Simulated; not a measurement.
# The potential step between two gates: black arsenene bilayer, AB

Two oppositely charged gates put a neutral stack in a displacement field D. The voltage between them is D/ε₀ times an electrical distance, shorter than the real one because the stack screens.

Set-up. Plane waves with PAW datasets (the program's set soft_2), PBE-D3(BJ); isolated slab, charged sheets 5 Å from the outer atoms behind model barriers, atoms held. Voltages count from the uncharged case.

| run | D/ε₀ (V/nm) | step in an electron's potential, upper less lower gate (eV) |
| --- | --- | --- |
| run 1 | −1.810 | −1.400 |
| run 2 | 0.000 | 0.000 |
| run 3 | 0.905 | 0.700 |
| run 4 | 1.810 | 1.400 |
| run 5 | 2.714 | 2.099 |
| run 6 | 3.619 | ? |

Q: Estimate the withheld value from the rows shown.

A least-squares line through the 5 rows shown has slope 0.7734 and intercept 0.0000; no row lies more than 0.001 eV off it. The size of the slope, 0.773 nm, is the electrical distance; the sheets are 1.782 nm apart, and screening reaches beyond the outer atoms. At 3.619 it gives 0.7734 × 3.619 + 0.0000 = 2.799 eV, beyond the rows fitted. Rounding and scatter of the rows alone allow about ±0.001 eV there.

The run itself gives 2.799 eV: a miss of 0.000 eV, or 0.0 % of the value. Screening stays linear to within 1 % over this range.

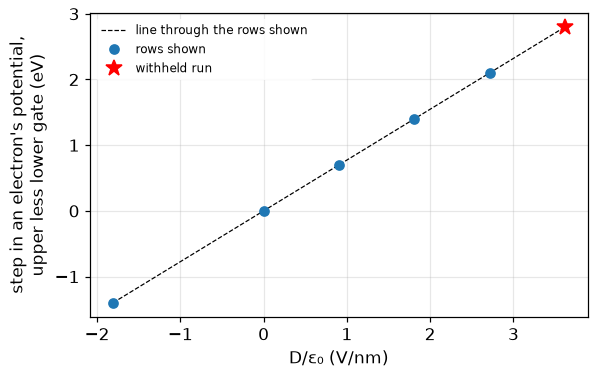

The fit and the withheld run.

Caveats: The gates are model sheets, not atoms.

Wall times in the study that this comes from, which may hold more runs than are used here (PBE-D3(BJ), As, 8 atoms, cutoff 420 eV), all on 4 threads of AMD EPYC (Zen 3), shared host:

| run | k-mesh | runs | wall time |
| --- | --- | --- | --- |
| cell relaxation | 8×8×1 | 1 | 9 min |
| SCF, bands and DOS | 16×20×1 | 3 | 11 min each |
| SCF and bands | 16×20×1 | 3 | 11 to 12 min each |
